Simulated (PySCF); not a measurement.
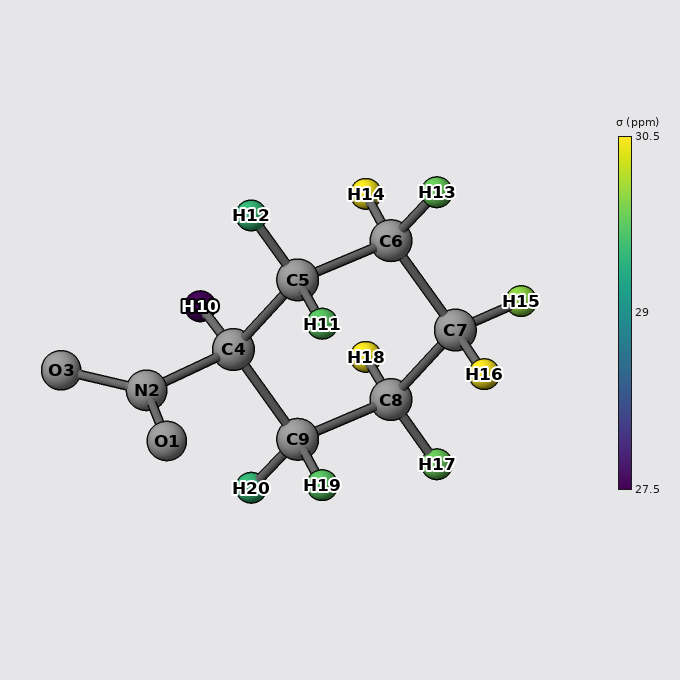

Atoms are coloured by their isotropic NMR shieldings (H only, the others grey). The computed structure is the end point of a GFN2-xTB optimisation. No frequency run is at hand to confirm it as a minimum. Method: GIAO PBE0/pcSseg-1 NMR shielding, non-relativistic, gas phase (PySCF 2.14.0).

List the isotropic NMR shieldings of the H atoms.

| atom | σ (ppm) |
| --- | --- |
| H10 | 27.55 |
| H11 | 29.73 |
| H12 | 29.52 |
| H13 | 29.82 |
| H14 | 30.47 |
| H15 | 30.00 |
| H16 | 30.49 |
| H17 | 29.82 |
| H18 | 30.47 |
| H19 | 29.73 |
| H20 | 29.52 |

The PBE0/pcSseg-1 NMR shielding run behind this (20 atoms in its input) took 33 s of wall time on one thread (processor not recorded).
